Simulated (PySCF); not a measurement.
## Electronic structure of C₅H₉NOSi (SMILES N#CCO[SiH]1CCC1) in real space

Input file:

```
{"job": {"kind": "uv", "xc": "CAM-B3LYP", "basis": "def2-SVPD", "nstates": 8, "ntriplets": 3}, "charge": 0, "multiplicity": 1}
N      4.425732    -0.233585    -1.338135
C      3.596025    -0.207091    -0.554122
C      2.533696    -0.175168     0.432018
O      1.328740     0.183945    -0.173072
Si    -0.105119     0.460755     0.542619
C     -1.420702     0.964350    -0.723725
C     -2.386054    -0.085660    -0.141854
C     -1.398796    -0.934706     0.684782
H      2.456564    -1.170452     0.892172
H      2.804024     0.547736     1.214665
H      0.068705     1.269422     1.753125
H     -1.155282     0.745964    -1.755190
H     -1.805054     1.978971    -0.689337
H     -3.114684     0.392062     0.511033
H     -2.927002    -0.651730    -0.898618
H     -1.781926    -1.226610     1.658964
H     -1.125863    -1.846173     0.154604
```

Run with:

```sh
OMP_NUM_THREADS=1 python probes_run.py task.json out
```

Geometry: GFN2-xTB.

Theory: CAM-B3LYP/def2-SVPD, SCF density, gas phase (PySCF 2.14.0).

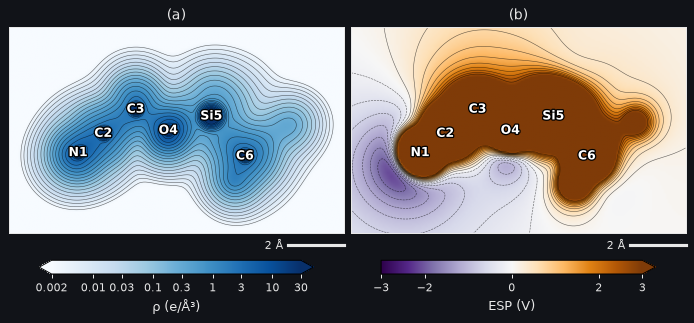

Figure 1. (a) electron density; (b) molecular electrostatic potential on the plane of atoms C2, C3 and O4.

**What do the fields say about this system?**

The section cuts through N, C, O and Si sites.
C–N (1.14 Å): ρ is about 3.6 e/Å³ halfway.
C–O (1.40 Å): ρ at the midpoint is about 2.1 e/Å³, with its minimum of 1.8 e/Å³ about 0.5 Å from C.
C–C (1.45 Å): ρ at the midpoint is about 1.9 e/Å³.
Si–O (1.63 Å): ρ at the midpoint is about 1.1 e/Å³.
C–Si (1.89 Å): ρ is about 0.94 e/Å³ halfway.
In this plane, outside the dense part of the molecule, the potential is most negative (−2.1 V) near N1.

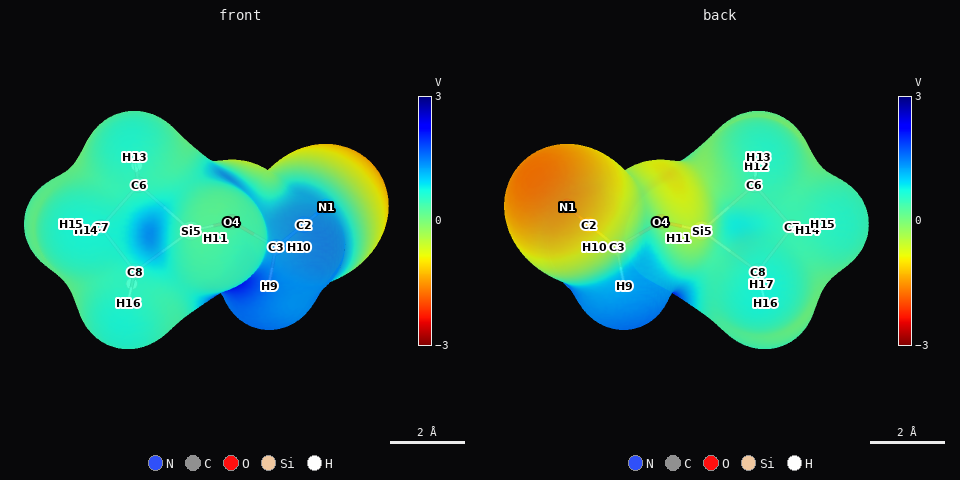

Figure 2. The molecular electrostatic potential painted on the density surface at 0.002 e/bohr³, seen from the front and from behind; the colour scale runs from red (negative) to blue (positive).

**Describe the electrostatic potential map.**

The most negative region (about −1.8 V, or −42 kcal/mol for a unit charge) lies over N1, the most positive (about +2.0 V, or +46 kcal/mol for a unit charge) over Si5. N1 is a likely acceptor of a hydrogen bond.

**What dipole moment does the calculation give?**

Its dipole moment is 4.15 D.

The TDDFT CAM-B3LYP/def2-SVPD run behind this (17 atoms in its input) took 92 s (wall time) on one thread of Intel Xeon Platinum 8259CL, with a peak memory of 1 GiB. The host was shared, so the time is rough.
